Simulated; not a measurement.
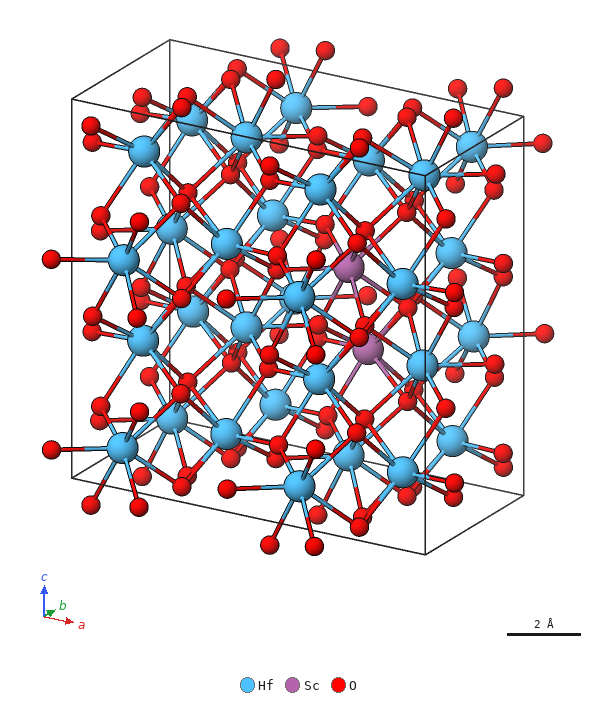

*The structure as given in the input (ball-and-stick view of the cell of the calculation, seen slightly off an axis; bonded neighbours outside the cell are drawn too). An atom can appear more than once, as a periodic image.*

**Hf30Sc2O64: geometry relaxation (part 1 of 2)**

Hf30Sc2O64 (defect cell, 96 atoms in the cell), computed with DFT, PBEsol, PAW, plane waves.

Output
```
Pseudopotentials: kind: paw
Functional definition: PBEsol
  exchange = pbesol_x
  correlation = pbesol_c
Crystal: 96 atoms, lattice volume = 1096.708 Å³
Basis set: ecut = 420 eV, 21483 PW (Γ), exchange–correlation on 144×144×144 points (8 copies of the dense FFT grid, shifted against one another)
Bands: 712, of which v1, the nominal top of the filled ones, is band 593 counted from 1 (592 counted from 0)
Symmetry: 1 space group operations
k-points: 1
Non-local potential: Hf, projectors of the file, l = 0: 3, l = 1: 2, l = 2: 2, l = 3: 3
Non-local potential: Sc, projectors of the file, l = 0: 3, l = 1: 2, l = 2: 3, l = 3: 1
Non-local potential: O, projectors of the file, l = 0: 2, l = 1: 2, l = 2: 1
PAW form: soft (Blöchl's): semilocal exchange-correlation on the pseudo side does not see the compensation charge
PAW frozen core: Hf, regenerated for the run's functional, and the local potential with it (the file was generated under x = pbe(κ = 0.804, μ = 0.2195149727645171), c = pbe(β = 0.06672455060314922))
PAW frozen core: Sc, regenerated for the run's functional, and the local potential with it (the file was generated under x = pbe(κ = 0.804, μ = 0.2195149727645171), c = pbe(β = 0.06672455060314922))
PAW frozen core: O, regenerated for the run's functional, and the local potential with it (the file was generated under x = pbe(κ = 0.804, μ = 0.2195149727645171), c = pbe(β = 0.06672455060314922))
PAW one-centre angular grid: Hf, 590 points (default); XC on 64 Gauss nodes
PAW one-centre angular grid: Sc, 590 points (default); XC on 64 Gauss nodes
PAW one-centre angular grid: O, 110 points (default); XC on 64 Gauss nodes
Initial density: superposition of atomic densities (neutral atoms: chi_scale 0, normalization atom), corrected by the library's trained network
Initial wavefunctions: pseudopotential atomic-orbital guess
Functional: x = pbesol(κ = 0.804, μ = 0.12345679012345678), c = pbesol(β = 0.046)
SCF iter   1: F=—  HF=-508231.273626 eV  |F-HF|=—  |Δ(HF+E_count)|=         —  Δρ=2.91e-2  dr2=1.29e1  ethr=1.77e-3  ⟨swp⟩=6.0  Hψ=2131  notcnv=0  defer=109
preconditioner: auto → Resta (q_TF=auto, 2.764 Å⁻¹)  ε∞=5.4  [insulator: Δε(μ)=0.164 eV  Ē_g=17.849 eV  σ=0.010 eV  W_gap=1.00  n_scr=410 (ndim 8)  ℏωp=37.6 eV  f_vac=0.074  D(μ)=0.11/eV (n_scr^D=0)  ε∞_Penn≈5.4]
SCF iter   2: F=—  HF=-508230.697683 eV  |F-HF|=—  |Δ(HF+E_count)|=   5.76e-1  Δρ=2.54e-2  dr2=9.16e0  ethr=1.08e-3  ⟨swp⟩=2.0  Hψ=1291  notcnv=0  defer=109
SCF iter   3: F=—  HF=-508229.750266 eV  |F-HF|=—  |Δ(HF+E_count)|=   9.47e-1  Δρ=1.36e-2  dr2=3.15e0  ethr=7.73e-4  ⟨swp⟩=2.0  Hψ=1025  notcnv=0  defer=109
SCF iter   4: F=—  HF=-508229.617116 eV  |F-HF|=—  |Δ(HF+E_count)|=   1.33e-1  Δρ=1.80e-2  dr2=5.14e0  ethr=2.66e-4  ⟨swp⟩=2.0  Hψ=1016  notcnv=0  defer=109
SCF iter   5: F=—  HF=-508229.560616 eV  |F-HF|=—  |Δ(HF+E_count)|=   5.65e-2  Δρ=8.03e-3  dr2=7.28e-1  ethr=2.66e-4  ⟨swp⟩=2.0  Hψ=1008  notcnv=0  defer=109
SCF iter   6: F=—  HF=-508229.487361 eV  |F-HF|=—  |Δ(HF+E_count)|=   7.33e-2  Δρ=4.81e-3  dr2=2.60e-1  ethr=6.14e-5  ⟨swp⟩=1.0  Hψ=819  notcnv=0  defer=109
SCF iter   7: F=—  HF=-508229.491460 eV  |F-HF|=—  |Δ(HF+E_count)|=   4.10e-3  Δρ=6.55e-3  dr2=8.23e-1  ethr=2.20e-5  ⟨swp⟩=2.0  Hψ=1016  notcnv=0  defer=109  recentre
SCF iter   8: F=—  HF=-508229.478095 eV  |F-HF|=—  |Δ(HF+E_count)|=   1.34e-2  Δρ=5.10e-3  dr2=6.07e-1  ethr=2.20e-5  ⟨swp⟩=2.0  Hψ=1016  notcnv=0  defer=109
SCF iter   9: F=—  HF=-508229.476279 eV  |F-HF|=—  |Δ(HF+E_count)|=   1.82e-3  Δρ=3.16e-3  dr2=2.27e-1  ethr=2.20e-5  ⟨swp⟩=2.0  Hψ=618  notcnv=0  defer=109
SCF iter  10: F=—  HF=-508229.476302 eV  |F-HF|=—  |Δ(HF+E_count)|=   2.27e-5  Δρ=9.96e-4  dr2=2.48e-2  ethr=1.92e-5  ⟨swp⟩=1.0  Hψ=603  notcnv=0  defer=109
SCF iter  11: F=—  HF=-508229.480636 eV  |F-HF|=—  |Δ(HF+E_count)|=   4.33e-3  Δρ=3.32e-4  dr2=2.19e-3  ethr=2.09e-6  ⟨swp⟩=1.0  Hψ=603  notcnv=0  defer=109
SCF iter  12: F=—  HF=-508229.465035 eV  |F-HF|=—  |Δ(HF+E_count)|=   1.56e-2  Δρ=1.61e-4  dr2=4.37e-4  ethr=1.85e-7  ⟨swp⟩=1.0  Hψ=712  notcnv=0  defer=109
SCF iter  13: F=—  HF=-508229.465074 eV  |F-HF|=—  |Δ(HF+E_count)|=   3.87e-5  Δρ=2.94e-4  dr2=1.56e-3  ethr=3.69e-8  ⟨swp⟩=2.0  Hψ=1007  notcnv=0  defer=109  recentre
SCF iter  14: F=—  HF=-508229.465042 eV  |F-HF|=—  |Δ(HF+E_count)|=   3.21e-5  Δρ=1.26e-4  dr2=2.81e-4  ethr=3.69e-8  ⟨swp⟩=2.0  Hψ=1007  notcnv=0  defer=109
SCF iter  15: F=-508229.465036 eV  HF=-508229.465037 eV  |F-HF|=1.05e-6  |Δ(HF+E_count)|=   4.38e-6  Δρ=2.08e-5  dr2=4.45e-6  ethr=1.90e-9  ⟨swp⟩=8.0  Hψ=2785  notcnv=0
SCF 1 converged in 15 iterations: F = -508229.465036 eV  dr2 = 4.45e-6
  greatest PAW one-centre occupation: 0.999 electrons in one spin orbital (limit 2), on the Hf atom at site 15 (counted from 0), in its partial waves of l = 3
relax step   1: F+E_penalty+E_count = -508229.46503617 eV  Δ(F+E_penalty+E_count) = +0.000e0 eV  max|allowed force component| = 1.673e0 eV/Å  Δτ_max = 0.0000 Å  (15 SCF iters, dr2 threshold 2.25e-5 eV, accepted)
Initial density: handed on by an earlier stage of this run
Initial wavefunctions: those handed on with the density
iter 1 solved again at ethr=1.74e-4 eV; its pass at ethr=3.10e-3 eV (dr2=2.07e0 eV) is discarded
SCF iter   1: F=—  HF=-508230.673833 eV  |F-HF|=—  |Δ(HF+E_count)|=         —  Δρ=1.31e-2  dr2=2.00e0  ethr=1.74e-4  ⟨swp⟩=1.0  Hψ=1902  notcnv=0  defer=113
preconditioner: auto → LDOS  [insulator: Δε(μ)=0.031 eV  Ē_g=17.873 eV  σ=0.010 eV  W_gap=0.65  n_scr=410 (ndim 8)  ℏωp=37.6 eV  f_vac=0.071  D(μ)=57.91/eV (n_scr^D=546)  ε∞_Penn≈5.4  β→1.0]
SCF iter   2: F=—  HF=-508230.579248 eV  |F-HF|=—  |Δ(HF+E_count)|=   9.46e-2  Δρ=7.63e-3  dr2=9.01e-1  ethr=1.69e-4  ⟨swp⟩=6.0  Hψ=1176  notcnv=0  defer=113
relax step   2: F+E_penalty+E_count = -508230.37496074 eV  Δ(F+E_penalty+E_count) = -9.099e-1 eV  max|allowed force component| = 7.813e-1 eV/Å  Δτ_max = 0.0811 Å  (10 SCF iters, dr2 threshold 1.00e-4 eV, accepted)
preconditioner: auto → LDOS  [insulator: Δε(μ)=0.033 eV  Ē_g=17.864 eV  σ=0.010 eV  W_gap=0.68  n_scr=410 (ndim 8)  ℏωp=37.6 eV  f_vac=0.071  D(μ)=53.39/eV (n_scr^D=468)  ε∞_Penn≈5.4  β→1.0]
relax step   3: F+E_penalty+E_count = -508230.60955793 eV  Δ(F+E_penalty+E_count) = -2.346e-1 eV  max|allowed force component| = 3.287e-1 eV/Å  Δτ_max = 0.0443 Å  (9 SCF iters, dr2 threshold 3.81e-5 eV, accepted)
preconditioner: auto → LDOS  [insulator: Δε(μ)=0.045 eV  Ē_g=17.861 eV  σ=0.010 eV  W_gap=0.81  n_scr=410 (ndim 8)  ℏωp=37.6 eV  f_vac=0.071  D(μ)=34.48/eV (n_scr^D=242)  ε∞_Penn≈5.4  β→1.0]
relax step   4: F+E_penalty+E_count = -508230.65953279 eV  Δ(F+E_penalty+E_count) = -4.997e-2 eV  max|allowed force component| = 1.332e-1 eV/Å  Δτ_max = 0.0188 Å  (9 SCF iters, dr2 threshold 1.91e-5 eV, accepted)
preconditioner: auto → LDOS  [insulator: Δε(μ)=0.045 eV  Ē_g=17.863 eV  σ=0.010 eV  W_gap=0.81  n_scr=410 (ndim 8)  ℏωp=37.6 eV  f_vac=0.071  D(μ)=34.19/eV (n_scr^D=240)  ε∞_Penn≈5.4  β→1.0]
relax step   5: F+E_penalty+E_count = -508230.67315715 eV  Δ(F+E_penalty+E_count) = -1.362e-2 eV  max|allowed force component| = 1.139e-1 eV/Å  Δτ_max = 0.0259 Å  (9 SCF iters, dr2 threshold 2.92e-6 eV, accepted)
SCF iter   1: F=—  HF=-508230.669254 eV  |F-HF|=—  |Δ(HF+E_count)|=         —  Δρ=1.91e-3  dr2=9.53e-2  ethr=8.77e-6  ⟨swp⟩=2.0  Hψ=1271  notcnv=0  defer=112
preconditioner: auto → LDOS  [insulator: Δε(μ)=0.047 eV  Ē_g=17.862 eV  σ=0.010 eV  W_gap=0.82  n_scr=410 (ndim 8)  ℏωp=37.6 eV  f_vac=0.071  D(μ)=31.99/eV (n_scr^D=222)  ε∞_Penn≈5.4  β→1.0]
SCF iter   2: F=—  HF=-508230.669194 eV  |F-HF|=—  |Δ(HF+E_count)|=   5.97e-5  Δρ=2.59e-3  dr2=1.73e-1  ethr=8.04e-6  ⟨swp⟩=2.0  Hψ=825  notcnv=0  defer=112
SCF iter   3: F=—  HF=-508230.672170 eV  |F-HF|=—  |Δ(HF+E_count)|=   2.98e-3  Δρ=2.12e-4  dr2=9.72e-4  ethr=8.04e-6  ⟨swp⟩=2.0  Hψ=606  notcnv=0  defer=112
SCF iter   4: F=—  HF=-508230.675064 eV  |F-HF|=—  |Δ(HF+E_count)|=   2.89e-3  Δρ=1.21e-4  dr2=2.75e-4  ethr=8.20e-8  ⟨swp⟩=1.0  Hψ=600  notcnv=0  defer=112
SCF iter   5: F=—  HF=-508230.675051 eV  |F-HF|=—  |Δ(HF+E_count)|=   1.30e-5  Δρ=8.50e-5  dr2=1.33e-4  ethr=2.32e-8  ⟨swp⟩=1.0  Hψ=600  notcnv=0  defer=112
SCF iter   6: F=—  HF=-508230.675041 eV  |F-HF|=—  |Δ(HF+E_count)|=   1.02e-5  Δρ=4.16e-5  dr2=2.97e-5  ethr=1.12e-8  ⟨swp⟩=2.0  Hψ=1002  notcnv=0  defer=112
SCF iter   7: F=—  HF=-508230.675037 eV  |F-HF|=—  |Δ(HF+E_count)|=   3.79e-6  Δρ=2.55e-5  dr2=1.18e-5  ethr=2.50e-9  ⟨swp⟩=2.0  Hψ=1181  notcnv=0  defer=112
SCF iter   8: F=—  HF=-508230.675036 eV  |F-HF|=—  |Δ(HF+E_count)|=   7.95e-7  Δρ=1.59e-5  dr2=4.17e-6  ethr=9.91e-10  ⟨swp⟩=3.0  Hψ=1283  notcnv=0  defer=112
SCF iter   9: F=-508230.675034 eV  HF=-508230.675036 eV  |F-HF|=1.84e-6  |Δ(HF+E_count)|=   3.15e-7  Δρ=1.02e-5  dr2=1.99e-6  ethr=1.80e-10  ⟨swp⟩=8.0  Hψ=2560  notcnv=0
SCF 6 converged in 9 iterations: F = -508230.675034 eV  dr2 = 1.99e-6
relax step   6: F+E_penalty+E_count = -508230.67503403 eV  Δ(F+E_penalty+E_count) = -1.877e-3 eV  max|allowed force component| = 1.817e-2 eV/Å  Δτ_max = 0.0129 Å  (9 SCF iters, dr2 threshold 2.13e-6 eV, accepted)
iter 1 solved again at ethr=1.68e-10 eV; its pass at ethr=3.10e-3 eV (dr2=1.99e-6 eV) is discarded
SCF iter   1: F=—  HF=-508230.675363 eV  |F-HF|=—  |Δ(HF+E_count)|=         —  Δρ=1.03e-5  dr2=2.00e-6  ethr=1.68e-10  ⟨swp⟩=1.0  Hψ=1646  notcnv=0
preconditioner: auto → LDOS  [insulator: Δε(μ)=0.038 eV  Ē_g=17.862 eV  σ=0.010 eV  W_gap=0.74  n_scr=410 (ndim 8)  ℏωp=37.6 eV  f_vac=0.071  D(μ)=44.54/eV (n_scr^D=370)  ε∞_Penn≈5.4  β→1.0]
SCF iter   2: F=—  HF=-508230.675036 eV  |F-HF|=—  |Δ(HF+E_count)|=   3.28e-4  Δρ=9.39e-6  dr2=1.67e-6  ethr=1.68e-10  ⟨swp⟩=2.0  Hψ=1071  notcnv=0
SCF iter   3: F=—  HF=-508230.675036 eV  |F-HF|=—  |Δ(HF+E_count)|=   7.17e-8  Δρ=5.51e-6  dr2=4.59e-7  ethr=1.41e-10  ⟨swp⟩=2.0  Hψ=1151  notcnv=0
SCF iter   4: F=—  HF=-508230.675036 eV  |F-HF|=—  |Δ(HF+E_count)|=   2.36e-8  Δρ=3.91e-6  dr2=2.43e-7  ethr=3.87e-11  ⟨swp⟩=2.0  Hψ=1181  notcnv=0
SCF iter   5: F=-508230.675036 eV  HF=-508230.675036 eV  |F-HF|=3.14e-8  |Δ(HF+E_count)|=   3.95e-8  Δρ=1.76e-6  dr2=3.70e-8  ethr=8.43e-12  ⟨swp⟩=2.0  Hψ=2296  notcnv=0
SCF 7 converged in 5 iterations: F = -508230.675036 eV  dr2 = 3.70e-8
relax step   7: F+E_penalty+E_count = -508230.67503565 eV  Δ(F+E_penalty+E_count) = -1.618e-6 eV  max|allowed force component| = 1.836e-2 eV/Å  Δτ_max = 0.0000 Å  (5 SCF iters, accepted)
```

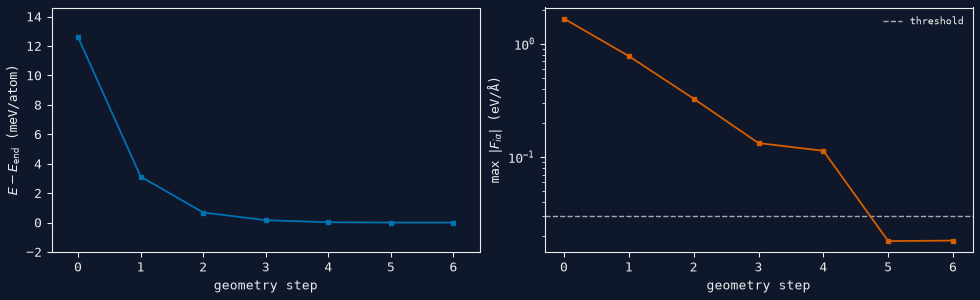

*Progress of the relaxation, step by step (the first geometry is step 0 here and step 1 in the log).*

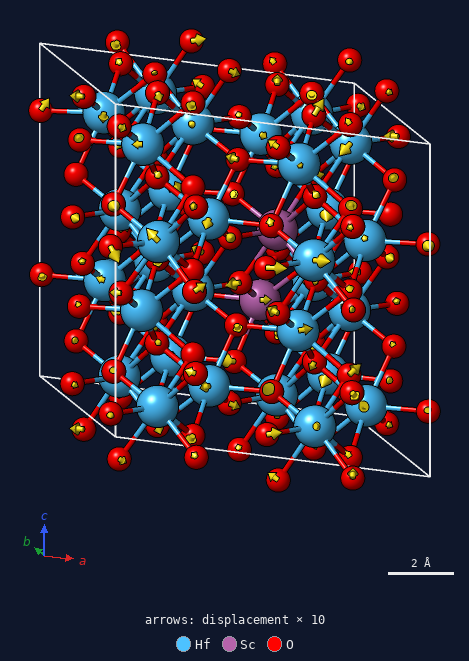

*The starting structure with the displacements as yellow arrows, magnified 10 times (ball-and-stick view of the cell of the calculation, with bonded neighbours outside it, seen slightly off an axis).*

The atom that moves furthest is O44 (0.074 Å). By element the largest moves are O 0.074 Å, Hf 0.071 Å, Sc 0.039 Å. The cell doesn't change. Among the contacts that change: Hf15–O56 2.084 → 2.183 Å, Hf12–O94 2.307 → 2.223 Å, Hf15–O80 2.166 → 2.082 Å, Hf2–O34 2.120 → 2.040 Å. Among the angles that change: Hf12–O85–Hf22 130.4° → 134.8°, Hf20–O87–Sc32 106.7° → 102.6°, Hf16–O63–Sc32 144.3° → 148.3°. Over 6 geometry steps the energy falls by 12.6 meV per atom. The largest force component goes from 1.7 to 0.018 eV/Å. (Atoms are counted from 1 in the order of the input.)

```
SCF converged after 5 iterations
Free energy (F): -508230.675036 eV
Harris-Foulkes:  -508230.675036 eV  (|F-HF|=3.14e-8)
Internal energy: -508230.659768 eV  (E = F + TS)
E sigma→0 (E₀):  -508230.667402 eV
Entropy (-TS):   -0.015268 eV (-0.159 meV/atom)
Fermi energy:    13.638105 eV
--- Per-component energies (eV) ---
  E_band       = -348.433026
  E_kinetic    = 24379.077077
  E_local      = -190514.436456  (includes V_loc(G=0)·N_el)
  E_nonlocal   = -33860.796531
  E_hartree    = 86878.926108
  E_xc         = -13806.634146
  E_vxc        = -14230.476093  (∫ρ·V_xc dr)
  E_paw        = -215825.881851  (= ΣΔE_a)
  E_vpaw       = 40120.186026  (= ΣTr[D̂ρ^β])
  E_aug_tail   = 0.157913  (compensation charges beyond the density's cutoff)
  E_ewald      = -165521.121105
  E_core_change = 40.049224  (= ΣΔE_core)
  E_smearing   = -0.015268  (= −TS)
  E_closure    = 0.000000  (closes the sum)
  Σ components = -508230.675036   (vs F -508230.675036, Δ=0.00e0)
--- Forces (eV/Å), atoms counted from 1 ---
  atom   1  Hf     0.00366824     0.00882215    -0.00324071
  atom   2  Hf     0.00128731     0.00616457     0.00739916
  atom   3  Hf     0.00660242    -0.00153014    -0.00339812
  atom   4  Hf    -0.00248941    -0.00394105    -0.00062518
  atom   5  Hf    -0.00754635     0.00867697    -0.00682876
  atom   6  Hf    -0.00292693     0.01372882     0.00199130
  atom   7  Hf     0.00639765    -0.01141313    -0.00894153
  atom   8  Hf    -0.00866444    -0.00067557    -0.00547017
  atom   9  Hf    -0.00444452     0.00105500     0.00164091
  atom  10  Hf    -0.01180443    -0.00427541    -0.00630610
  atom  11  Hf    -0.00621225    -0.00042718    -0.00065136
  atom  12  Hf     0.00264372     0.00350442     0.00117171
  atom  13  Hf    -0.00043318     0.00571832     0.00545723
  atom  14  Hf     0.00483149    -0.00422974    -0.00223949
  atom  15  Hf     0.00902004    -0.00537212    -0.00102427
  atom  16  Hf    -0.00129784     0.00110840     0.00720198
  atom  17  Hf    -0.00288818    -0.00505713    -0.00673416
  atom  18  Hf    -0.00574207     0.00815122     0.00409151
  atom  19  Hf    -0.00447460     0.00002460    -0.00694979
  atom  20  Hf     0.00270989    -0.01836347     0.01054454
  atom  21  Hf    -0.00537240    -0.01751100    -0.01756025
  atom  22  Hf     0.00269038     0.00155940     0.01165194
  atom  23  Hf     0.00277950     0.00621019    -0.00601555
  atom  24  Hf     0.00447419     0.00755606     0.00973011
  atom  25  Hf    -0.00056481     0.00272654    -0.00652607
  atom  26  Hf     0.00249725    -0.00654936     0.00799878
  atom  27  Hf     0.00404000    -0.00184272    -0.00516952
  atom  28  Hf     0.00481320     0.00539536     0.00944817
  atom  29  Hf     0.01005723     0.00834096    -0.00726276
  atom  30  Hf    -0.00602797    -0.00557467    -0.01292279
  atom  31  Sc     0.00106817    -0.01150020    -0.00031272
  atom  32  Sc     0.00713818    -0.01119638     0.00631395
  atom  33  O     -0.00165991    -0.00181787    -0.00224941
  atom  34  O      0.00647628    -0.00286347     0.00197606
  atom  35  O     -0.00555747     0.00135749    -0.00336128
  atom  36  O     -0.00578635     0.00342381    -0.00071344
  atom  37  O      0.00322928    -0.00412804    -0.00298718
  atom  38  O      0.00115179    -0.00166377    -0.00158980
  atom  39  O     -0.00203750     0.00122758     0.00004196
  atom  40  O      0.00231425    -0.00305089     0.00187814
  atom  41  O      0.00336841    -0.00176106     0.00202729
  atom  42  O      0.00293947     0.00108529    -0.00200135
  atom  43  O      0.00220303     0.00155742     0.00066472
  atom  44  O      0.00049975     0.00482520     0.00618293
  atom  45  O      0.00016948    -0.00046025     0.00298446
  atom  46  O      0.00124093     0.00260225    -0.00296313
  atom  47  O     -0.00192225    -0.00661905     0.00071078
  atom  48  O     -0.01199183    -0.00565465    -0.00243749
  atom  49  O      0.00305437     0.00397939     0.00193510
  atom  50  O      0.00175488     0.00686825    -0.00261428
  atom  51  O      0.00282618    -0.00205305    -0.00212245
  atom  52  O      0.00273196     0.00028787     0.00374778
  atom  53  O     -0.00202670    -0.00119706    -0.00468011
  atom  54  O      0.00195974     0.00068344     0.00260814
  atom  55  O     -0.00892338    -0.00130026     0.00000440
  atom  56  O     -0.00209120     0.00320231     0.00014129
  atom  57  O     -0.00731311    -0.00244931    -0.00361557
  atom  58  O     -0.00046584    -0.00344693     0.00108987
  atom  59  O     -0.00027280     0.00490232    -0.00122766
  atom  60  O      0.00270102    -0.00093370     0.00036080
  atom  61  O     -0.00038948     0.00460179     0.00088902
  atom  62  O     -0.00331228    -0.00186586     0.00234558
  atom  63  O     -0.00944124     0.00060813     0.00156740
  atom  64  O      0.00072048     0.00484711     0.00436995
  atom  65  O      0.00333208    -0.00183619     0.00096747
  atom  66  O      0.00186175    -0.00367444     0.00232687
  atom  67  O      0.00094941    -0.00143476     0.00218391
  atom  68  O     -0.00172862    -0.00109541     0.00138247
  atom  69  O     -0.00197107    -0.00179193    -0.00010540
  atom  70  O     -0.00322291     0.00804311    -0.00403114
  atom  71  O      0.01097409     0.01069505    -0.00214520
  atom  72  O     -0.00068180    -0.00373075    -0.00108514
  atom  73  O     -0.00017030     0.00165091     0.00014440
  atom  74  O      0.00201004    -0.00374857    -0.00565826
  atom  75  O      0.00121117     0.00470708     0.00464924
  atom  76  O      0.00757495     0.00046251    -0.00385497
  atom  77  O     -0.00366548    -0.00223425     0.00370192
  atom  78  O     -0.00271197    -0.00724165    -0.00292549
  atom  79  O     -0.00199579     0.00186377     0.00306811
  atom  80  O     -0.00265235     0.00839390     0.00381923
  atom  81  O      0.00112717    -0.00291589    -0.00017308
  atom  82  O      0.00350527    -0.00177409     0.00133273
  atom  83  O      0.00190391     0.00235558    -0.00019991
  atom  84  O     -0.00160068     0.00200086     0.00263407
  atom  85  O      0.00133081     0.00355675    -0.00084150
  atom  86  O     -0.00067765    -0.00542007     0.00101632
  atom  87  O     -0.00565662     0.01232396     0.00299721
  atom  88  O      0.00965070     0.00846681     0.00513857
  atom  89  O     -0.00075993    -0.00566970    -0.00338057
  atom  90  O      0.00018624     0.00207298     0.00207641
  atom  91  O      0.00099067    -0.00332367    -0.00303261
  atom  92  O      0.00039032    -0.00245363     0.00413059
  atom  93  O      0.00322567     0.00120734    -0.00324673
  atom  94  O     -0.00147820     0.00453918     0.00850669
  atom  95  O     -0.00082893    -0.00611111    -0.00343978
  atom  96  O     -0.00239464    -0.00205298     0.00466931
  max |Σ_I F_I| component: 9.11e-5 eV/Å
--- Band table (eV) ---
```

Run time: the PBEsol relaxation behind this (96 atoms in its input) took 12 s on one NVIDIA H100 GPU, with 4 threads of AMD EPYC 7R13. Command: `dft run in.yaml --threads 4 --pin off --max-ram 38950MiB --runs-dir r --events-out ev --progress --plain --backend cuda --devices 0, --max-vram 37GiB`. The host was shared with other jobs. The program was a development build.
